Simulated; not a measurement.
HNO$_{3}$Ru (RuO3(NH))

The calculation's input:

```
crystal:
  periodic: [false, false, false]
  atoms:
    - {symbol: Ru, position_ang: [0.264539, 0.327607, 0.102456]}
    - {symbol: O, position_ang: [0.110529, 0.296177, 1.768617]}
    - {symbol: O, position_ang: [1.861245, 0.467113, -0.356221]}
    - {symbol: O, position_ang: [-0.648034, 1.607897, -0.470942]}
    - {symbol: N, position_ang: [-0.327457, -1.139096, -0.555895]}
    - {symbol: H, position_ang: [-1.260823, -1.559698, -0.488015]}
basis:
  gaussian: {orbitals: def2-TZVP, initial_orbitals: start.molden}
hamiltonian: {xc: pbe0, dispersion: d4}
scf: {omitted_lower_state_checks: [starts]}
output: {orbitals: {seedname: orbitals}}
```

Launched as:

```sh
dft run in.yaml --threads 4 --pin off --events-out ev --progress --plain --max-ram 3916MiB
```

Geometry: PBE0-D4/def2-SVP; core potentials replace the inner electrons of Ru.

The calculation used RKS PBE0-D4/def2-TZVP.

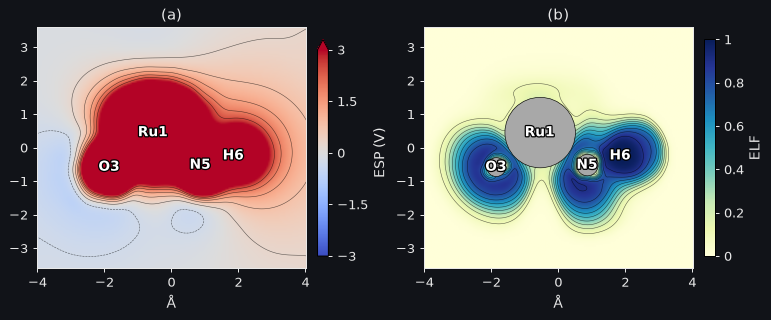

Figure 1. (a) electrostatic potential; (b) electron localisation function on the plane of atoms O3, Ru1 and N5. Grey discs cover the atomic cores in the ELF map.

What do the fields say about this system?

The section cuts through Ru, O, N and H sites. Ru–O (1.67 Å): the ELF peaks at about 0.75 in the valence shell of O, 0.5 Å from its nucleus, and drops to about 0.40 between the two atoms. Ru–N (1.71 Å): the ELF peaks at about 0.75 in the valence shell of N, 0.6 Å from its nucleus, and drops to about 0.40 between the two atoms. N–H (1.03 Å): the ELF climbs to about 1 towards the hydrogen, as it does in any bond to H (an ordinary covalent bond to hydrogen). In this plane, outside the dense part of the molecule, the potential is most negative (−0.6 V) near O3.

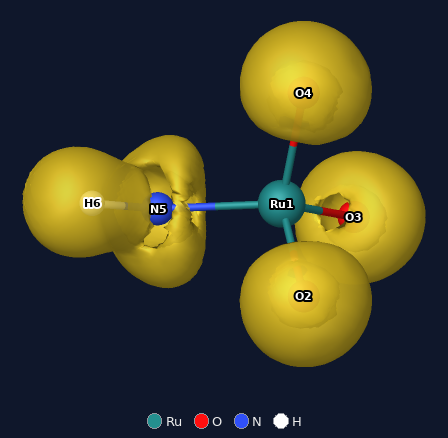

Figure 2. Isosurface of the ELF at 0.75 (yellow), seen from one side. Only the valence region is drawn (cores and ρ < 0.01 e/Å³ removed).

Identify the bonds, lone pairs and shells in this picture.

The surface consists of three regions wrapped around O (the valence shell of each) and one joined region spread over several atoms (H, N), in which their bonds and any lone pairs are merged.

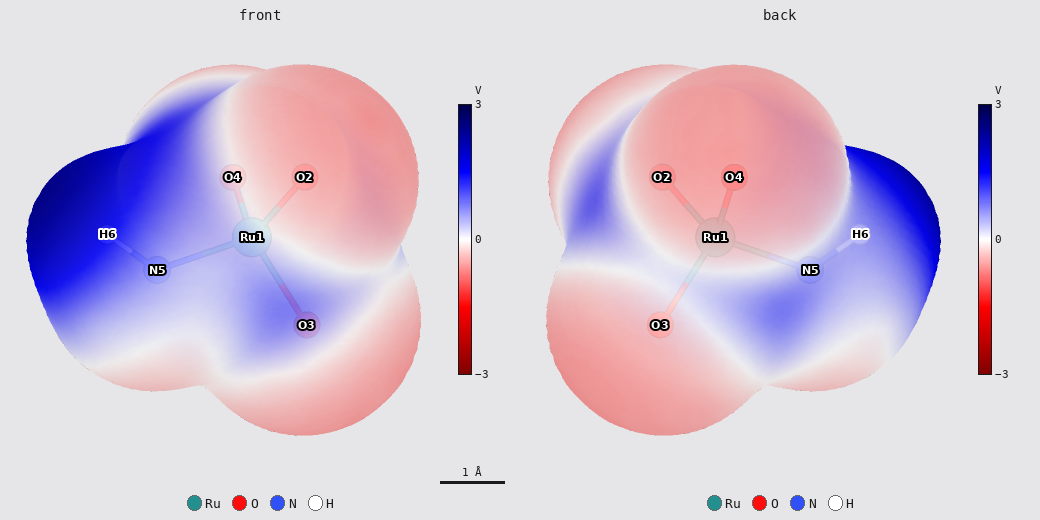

Figure 3. The molecular electrostatic potential painted on the density surface at 0.001 e/bohr³, seen from the front and from behind; the colour scale runs from red (negative) to blue (positive).

Where is the surface potential most negative and most positive?

The most negative region (about −0.6 V, or −14 kcal/mol for a unit charge) lies over O2, O3 and O4, the most positive (about +2.4 V, or +55 kcal/mol for a unit charge) over H6.

The PBE0-D4/def2-TZVP single point behind this (6 atoms in its input) needed 1.6 s (wall time) on 4 threads of Arm Neoverse V1. The host was shared with other jobs. The program was a development build.
